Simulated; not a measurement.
**Single-point calculation of ThAs**

System: ThAs (2 atoms in the cell).
Method: DFT PBE, spin-orbit coupling, plane waves, PAW.

It belongs to a series of runs on one base structure; here: volume × 1.05, atoms carried along. Figures and captions count atoms from 1; the log counts them from 0 in places.

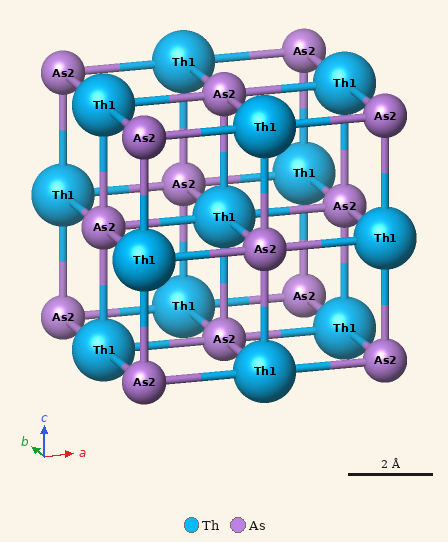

Figure 1. The input geometry (ball-and-stick view of the cell 4 times as large as that of the calculation, set on its symmetry axes, seen slightly off an axis; atoms are numbered from 1 in the order of the input). Near neighbours in the crystal (not all of them lie inside the picture): Th has 6 As at 3.03 Å; As has 6 Th at 3.03 Å.

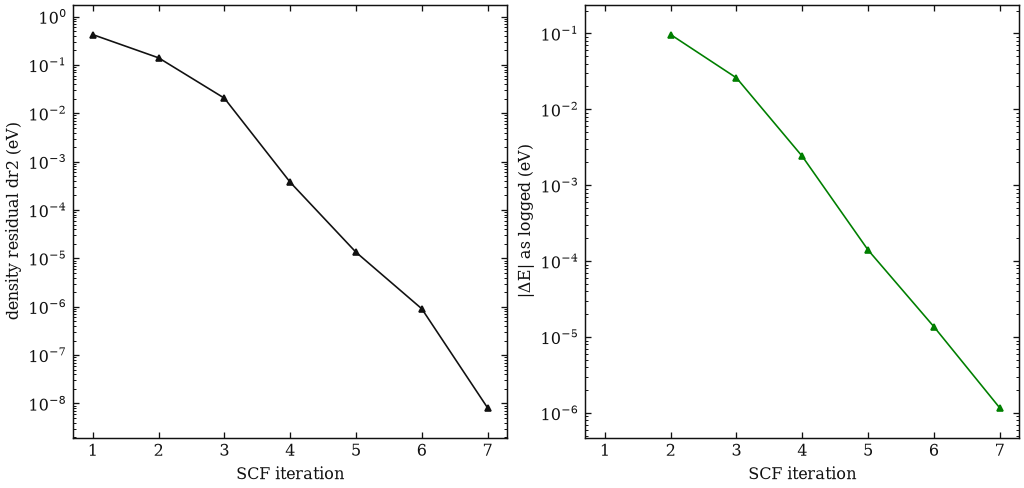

Figure 2. Convergence of the self-consistent field: density residual dr2 and size of the energy change against the SCF iteration. The residual falls at every step.

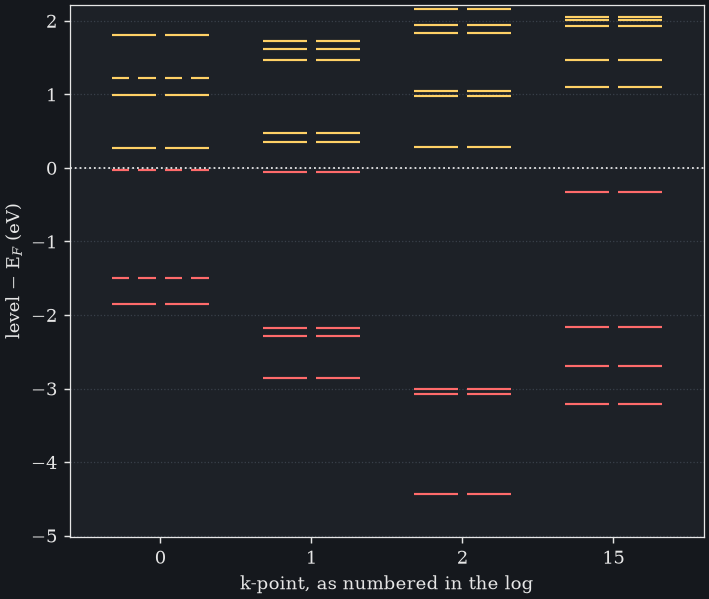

Figure 3. Kohn–Sham levels near the Fermi level (dotted) at the few k-points that the log prints; levels within 0.02 eV of each other stand side by side. The system is metallic on the full mesh.

The input and output of the run follow.

Input
```yaml
crystal:
  lattice:
    - [0.0, 3.0349609936, 3.0349609936]
    - [3.0349609936, 0.0, 3.0349609936]
    - [3.0349609936, 3.0349609936, 0.0]
  atoms:
    - { symbol: Th, position: [0.5, 0.5, 0.5] }
    - { symbol: As, position: [0.0, 0.0, 0.0] }
basis:
  ecutwfc: 420
  ecutrho_ratio: 4
kpoints:
  mp_grid: { grid: [6, 6, 6] }
hamiltonian:
  xc: pbe
scf:
  occupations: { method: gaussian, width: 0.05 }
output:
  forces: true
  stress: true
  eigenvalues: true
  populations: true
  hubbard: { sites: [{ species: Th, l: f }] }
  topological_invariants: true
magnetization:
  noncollinear: true
  spin_orbit: true
```

Launched with:
```bash
dft run input.yaml --threads 4 --pin off --max-ram 9216MiB --backend cpu --events-out ev --progress --plain --runs-dir out
```

Output
```
Th: projections on atomic orbitals take those of the free atom [Xe 4f14 5d10] 5f0 6s2 6p6 6d2 7s2, of charge +0.00 (hamiltonian.pseudopotentials.projection_atoms); the dataset's partial waves leave at most 4.1e-5 of an orbital's norm unspanned inside its sphere
band count auto-derived: 42 (N_el = 27.0; filled up to band 27; 36 without output.topological_invariants, output.pair_interaction, output.eigenstates.de_dk, output.active_space.bands or, under a hybrid functional, output.transmission)
Engine: dft, aarch64-unknown-linux-gnu
Pseudopotentials: kind: paw_fr
Pseudopotential: Th, paw_fr, valence charge 12, recommended cutoff 420 eV (normal), Th.paw#standard-fr
Pseudopotential: As, paw_fr, valence charge 15, recommended cutoff 420 eV (normal), As.paw#standard-fr
Functional definition: PBE
  parameter kappa = 0.804
  parameter beta = 0.06672455060314922
  exchange = pbe_x(kappa = kappa, mu = beta*pi^2/3)
  correlation = pbe_c(beta = beta)
non-collinear run that drives no moment, with spin-orbit: no starting moment large enough to seed its density (crystal.atoms[].spin), no starting occupations that ask for one, no magnetisation constraint and no magnetic field, so the semilocal B_xc is pinned to zero
Crystal: 2 atoms, lattice volume = 55.910 Å³
Basis set: ecut = 420 eV, 1067 PW (Γ), exchange–correlation on 60×60×60 points (8 copies of the dense FFT grid, shifted against one another)
Bands: 42, of which v1, the nominal top of the filled ones, is band 27 counted from 1 (26 counted from 0)
Symmetry: 48 space group operations + 48 with time reversal
Magnetic group: BNS 225.117 (UNI 1619), of the structure as read, at distance tolerance 3.8e-5 Å
k-points: 16 of 216
Projection manifold: j_resolved (fully-relativistic pseudo-atomic orbitals)
Non-local potential: Th, projectors of the file, l = 0: 3, l = 1: 4, l = 2: 4, l = 3: 6
Non-local potential: As, projectors of the file, l = 0: 2, l = 1: 4, l = 2: 6, l = 3: 2
PAW form: soft (Blöchl's): semilocal exchange-correlation on the pseudo side does not see the compensation charge
PAW one-centre angular grid: Th, 590 points (default); XC on 64 Gauss nodes
PAW one-centre angular grid: As, 590 points (default); XC on 64 Gauss nodes
Initial density: superposition of atomic densities (chi_scale 0.1, normalization cell, long waves kept (reshape's long-wave potential 0.00 eV rms))
Initial wavefunctions: pseudopotential atomic-orbital guess
Functional: x = pbe(κ = 0.804, μ = 0.2195149727645171), c = pbe(β = 0.06672455060314922)
SCF iter   1: F=—  HF=-18166.115635 eV  |F-HF|=—  |Δ(HF+E_count)|=         —  Δρ=2.99e-2  dr2=4.23e-1  dr2_m=0.00e0 (ungated)  ethr=3.10e-3  |M|=0.00e0 ∫|m|=0.00e0 μB  |m|>n=0.0e0 m-floor=0.0e0 τ_xc=0.0e0  β_m=0.30  ⟨swp⟩=5.4  Hψ=1459  notcnv=0
preconditioner: auto → none  [insulator: Δε(μ)=0.224 eV  Ē_g=9.753 eV  σ=0.050 eV  W_gap=0.83  n_scr=14 (ndim 8)  ℏωp=17.9 eV  f_vac=0.000  D(μ)=0.45/eV (n_scr^D=0)  ε∞_Penn≈4.4]
SCF iter   2: F=—  HF=-18166.019324 eV  |F-HF|=—  |Δ(HF+E_count)|=   9.63e-2  Δρ=1.91e-2  dr2=1.40e-1  dr2_m=0.00e0 (ungated)  ethr=1.57e-3  |M|=0.00e0 ∫|m|=0.00e0 μB  |m|>n=0.0e0 m-floor=0.0e0 τ_xc=0.0e0  β_m=0.45  ⟨swp⟩=2.4  Hψ=534  notcnv=0  defer=132
SCF iter   3: F=—  HF=-18165.993412 eV  |F-HF|=—  |Δ(HF+E_count)|=   2.59e-2  Δρ=6.94e-3  dr2=2.05e-2  dr2_m=0.00e0 (ungated)  ethr=5.18e-4  |M|=0.00e0 ∫|m|=0.00e0 μB  |m|>n=0.0e0 m-floor=0.0e0 τ_xc=0.0e0  β_m=0.48  ⟨swp⟩=2.4  Hψ=369  notcnv=0  defer=154
SCF iter   4: F=—  HF=-18165.991015 eV  |F-HF|=—  |Δ(HF+E_count)|=   2.40e-3  Δρ=9.12e-4  dr2=3.75e-4  dr2_m=0.00e0 (ungated)  ethr=7.60e-5  |M|=0.00e0 ∫|m|=0.00e0 μB  |m|>n=0.0e0 m-floor=0.0e0 τ_xc=0.0e0  β_m=0.55  ⟨swp⟩=2.9  Hψ=494  notcnv=0  defer=154
SCF iter   5: F=—  HF=-18165.991155 eV  |F-HF|=—  |Δ(HF+E_count)|=   1.40e-4  Δρ=2.51e-4  dr2=1.34e-5  dr2_m=0.00e0 (ungated)  ethr=1.39e-6  |M|=0.00e0 ∫|m|=0.00e0 μB  |m|>n=0.0e0 m-floor=0.0e0 τ_xc=0.0e0  β_m=0.61  ⟨swp⟩=2.0  Hψ=325  notcnv=0  defer=154
SCF iter   6: F=—  HF=-18165.991169 eV  |F-HF|=—  |Δ(HF+E_count)|=   1.37e-5  Δρ=6.99e-5  dr2=9.07e-7  dr2_m=0.00e0 (ungated)  ethr=4.97e-8  |M|=0.00e0 ∫|m|=0.00e0 μB  |m|>n=0.0e0 m-floor=0.0e0 τ_xc=0.0e0  β_m=0.70  ⟨swp⟩=2.6  Hψ=553  notcnv=0  defer=154
SCF iter   7: F=-18165.991170 eV  HF=-18165.991170 eV  |F-HF|=3.90e-9  |Δ(HF+E_count)|=   1.17e-6  Δρ=3.79e-6  dr2=8.13e-9  dr2_m=0.00e0 (ungated)  ethr=3.70e-10  |M|=0.00e0 ∫|m|=0.00e0 μB  |m|>n=0.0e0 m-floor=0.0e0 τ_xc=0.0e0  ⟨swp⟩=10.8  Hψ=1767  notcnv=0
Converged-ψ floor refinement (derivative, response, wavefunction or occupation consumer): ⟨swp⟩=6.9  Hψ=2982  notcnv=0
SCF 1 converged in 7 iterations: F = -18165.991170 eV  dr2 = 8.13e-9
  greatest PAW one-centre occupation: 0.999 electrons in one spin orbital (limit 2), on the As atom at site 1 (counted from 0), in its partial waves of l = 2
SCF converged after 7 iterations
Magnetization: |M| = 0.0000 μB,  M = (+0.0000, +0.0000, +0.0000) μB
Absolute magnetization: 0.0000 μB (∫|m|)
  site 0: m = (+0.0000, +0.0000, +0.0000) μB, |m| = 0.0000 μB  (R = 1.25 Å)
  site 1: m = (+0.0000, +0.0000, +0.0000) μB, |m| = 0.0000 μB  (R = 1.25 Å)
Free energy (F): -18165.991170 eV
Harris-Foulkes:  -18165.991170 eV  (|F-HF|=3.90e-9)
Internal energy: -18165.990643 eV  (E = F + TS)
E sigma→0 (E₀):  -18165.990907 eV
Entropy (-TS):   -0.000527 eV (-0.263 meV/atom)
Fermi energy:    13.262948 eV
--- Per-component energies (eV) ---
  E_band       = -226.016676
  E_kinetic    = 329.682222
  E_local      = -2204.304822  (includes V_loc(G=0)·N_el)
  E_nonlocal   = -514.536750
  E_hartree    = 1117.873718
  E_xc         = -469.254753
  E_vxc        = -257.049289  (∫ρ·V_xc dr)
  E_paw        = -13953.378994  (= ΣΔE_a)
  E_vpaw       = 184.448258  (= ΣTr[D̂ρ^β])
  E_aug_tail   = 0.000008  (compensation charges beyond the density's cutoff)
  E_ewald      = -2472.071271
  E_smearing   = -0.000527  (= −TS)
  E_closure    = 0.000000  (closes the sum)
  Σ components = -18165.991170   (vs F -18165.991170, Δ=0.00e0)
--- Forces (eV/Å), atoms counted from 1 ---
  atom   1  Th     0.00000000    -0.00000000     0.00000000
  atom   2  As    -0.00000000     0.00000000     0.00000000
  max |Σ_I F_I| component: 2.47e-29 eV/Å
--- Stress (GPa, compression-positive) ---
       -2.923222       0.000000      -0.000000
        0.000000      -2.923222      -0.000000
       -0.000000       0.000000      -2.923222
  P = ⅓ Tr σ = -2.9232 GPa (-29.232 kbar)
--- Band table (eV; the first three rows and the last of 16) ---
  k-point 0: bands = ["-26.6116", "-26.6116", "-22.4136", "-22.4136", "-22.4136", "-22.4136", "-21.6901", "-21.6901", "-21.6901", "-21.6901", "-21.6800", "-21.6800", "-10.2813", "-10.2813", "-2.5819", "-2.5819", "-2.5819", "-2.5819", "1.7005", "1.7005", "11.4063", "11.4063", "11.7598", "11.7598", "11.7598", "11.7598", "13.2397", "13.2397", "13.2397", "13.2397", "13.5327", "13.5327", "14.2588", "14.2588", "14.4875", "14.4875", "14.4875", "14.4875", "15.0758", "15.0758", "15.5328", "15.5328"]
  k-point 1: bands = ["-26.6055", "-26.6055", "-22.4136", "-22.4136", "-22.4136", "-22.4136", "-21.6903", "-21.6903", "-21.6901", "-21.6901", "-21.6799", "-21.6799", "-10.3068", "-10.3068", "-2.8082", "-2.8082", "-2.5953", "-2.5953", "2.1495", "2.1495", "10.4035", "10.4035", "10.9712", "10.9712", "11.0856", "11.0856", "13.2083", "13.2083", "13.6096", "13.6096", "13.7410", "13.7410", "14.7238", "14.7238", "14.8813", "14.8813", "14.9931", "14.9931", "15.5521", "15.5521", "15.6825", "15.6825"]
  k-point 2: bands = ["-26.5934", "-26.5934", "-22.4137", "-22.4137", "-22.4135", "-22.4135", "-21.6907", "-21.6907", "-21.6900", "-21.6900", "-21.6797", "-21.6797", "-10.3580", "-10.3580", "-3.1771", "-3.1771", "-2.6218", "-2.6218", "3.0428", "3.0428", "8.8341", "8.8341", "10.1931", "10.1931", "10.2520", "10.2520", "13.5475", "13.5475", "14.2460", "14.2460", "14.3088", "14.3088", "15.0951", "15.0951", "15.2091", "15.2091", "15.4242", "15.4242", "15.6597", "15.6597", "16.0096", "16.0096"]
  k-point 15: bands = ["-26.5812", "-26.5812", "-22.4135", "-22.4135", "-22.4120", "-22.4120", "-21.6901", "-21.6901", "-21.6881", "-21.6881", "-21.6795", "-21.6795", "-10.4097", "-10.4097", "-3.1212", "-3.1212", "-2.9682", "-2.9682", "2.5709", "2.5709", "10.0534", "10.0534", "10.5717", "10.5717", "11.0953", "11.0953", "12.9356", "12.9356", "14.3645", "14.3645", "14.7294", "14.7294", "15.1909", "15.1909", "15.2726", "15.2726", "15.3103", "15.3103", "15.6368", "15.6368", "16.4443", "16.4443"]
--- Löwdin populations: 2 sites ---
  site symbol       q [e]
     0     Th     11.6644
     1     As     15.2845
  spilling = 0.001892 (of n_electrons = 27.000000)
--- Occupation matrices: 1 shell (Löwdin-built; ε = 2.00e-2, provisional) ---
  Th0 f_5F: site group Oh (m-3m)
  Th0 f_5F spinor Tr n = 0.5337  λ = 0.022 0.022 0.027 0.027 0.027 0.027 0.030 0.030 0.046 0.046 0.057 0.057 0.057 0.057  [14× z3 0.14 (T1u 0.43) G3/2u(0.57)]
  Tr n, λ and their labels are of the run-group-symmetrised matrices; stabiliser: 96 of 96 elements of G0×{1,Θ} (closed), max defect 3.8e-16 at τ = 4.2e-3
--- Topological invariants of the lowest 27 bands, as many as the electrons (of this functional, at the state reached) ---
  no Z2 indices: the filled and the empty bands touch
  bands 27 and 28 are not found separated in these cells of the mesh, within one of each symmetry-equivalent set of those that the search began with, neighbours on one line: 28
    smallest gap kept 0 eV, known to 4.1e-4 eV, at k = (0.3333, 0.3333, 0.5000) in reciprocal vectors, cells: 28
  smallest direct gap kept (no minimum is searched for): 0 eV, known to 4.1e-4 eV, at k = (0.0000, 0.0000, 0.0000) in reciprocal vectors
  plane       ν
  k1 = 0      –   in a cell that reaches it, or an image of one, bands 27 and 28 touch: smallest gap kept 0 eV, known to 4.1e-4 eV, at k = (0.0000, 0.0000, 0.0000) in reciprocal vectors
  k1 = 1/2    –   in a cell that reaches it, or an image of one, bands 27 and 28 touch: smallest gap kept 0 eV, known to 4.1e-4 eV, at k = (0.0000, 0.0000, 0.5000) in reciprocal vectors
  k2 = 0      –   in a cell that reaches it, or an image of one, bands 27 and 28 touch: smallest gap kept 0 eV, known to 4.1e-4 eV, at k = (0.0000, 0.0000, 0.0000) in reciprocal vectors
  k2 = 1/2    –   in a cell that reaches it, or an image of one, bands 27 and 28 touch: smallest gap kept 0 eV, known to 4.1e-4 eV, at k = (0.0000, 0.0000, 0.5000) in reciprocal vectors
  k3 = 0      –   in a cell that reaches it, or an image of one, bands 27 and 28 touch: smallest gap kept 0 eV, known to 4.1e-4 eV, at k = (0.0000, 0.0000, 0.0000) in reciprocal vectors
  k3 = 1/2    –   in a cell that reaches it, or an image of one, bands 27 and 28 touch: smallest gap kept 0 eV, known to 4.1e-4 eV, at k = (0.0000, 0.0000, 0.5000) in reciprocal vectors
```

File populations.tsv
```
# site	symbol	l	j	q
# orbitals = lowdin
# n_electrons = 27.000000
# spilling = 0.001892
# projection_atom_Th: [Xe 4f14 5d10] 5f0 6s2 6p6 6d2 7s2
0	Th	0_6S	0.5	1.952178
0	Th	0_7S	0.5	0.486046
0	Th	1_6P	0.5	1.994114
0	Th	1_6P	1.5	3.972553
0	Th	2_6D	1.5	1.165522
0	Th	2_6D	2.5	1.560357
0	Th	3_5F	2.5	0.258893
0	Th	3_5F	3.5	0.274773
1	As	0_4S	0.5	1.531813
1	As	1_4P	0.5	1.280038
1	As	1_4P	1.5	2.475810
1	As	2_3D	1.5	3.998721
1	As	2_3D	2.5	5.998092
```

Results in brief

```csv
quantity,value
outcome,converged
space group (tolerance 0.01 Å),Fm-3m (225)
electrons treated,27
free energy,−18165.9912 eV
Fermi energy,13.263 eV
gap on the k-point mesh,none (metallic)
net moment of the cell,0.00 μB
integrated absolute moment,0.00 μB
pressure,−2.92 GPa
largest force (length of the vector),under 0.001 eV/Å
hardware,"4 threads of Arm Neoverse V2, 24 GiB of memory available, shared host"
wall time,2.5 s (CPU time 8.5 s)
peak memory,0.62 GiB
```
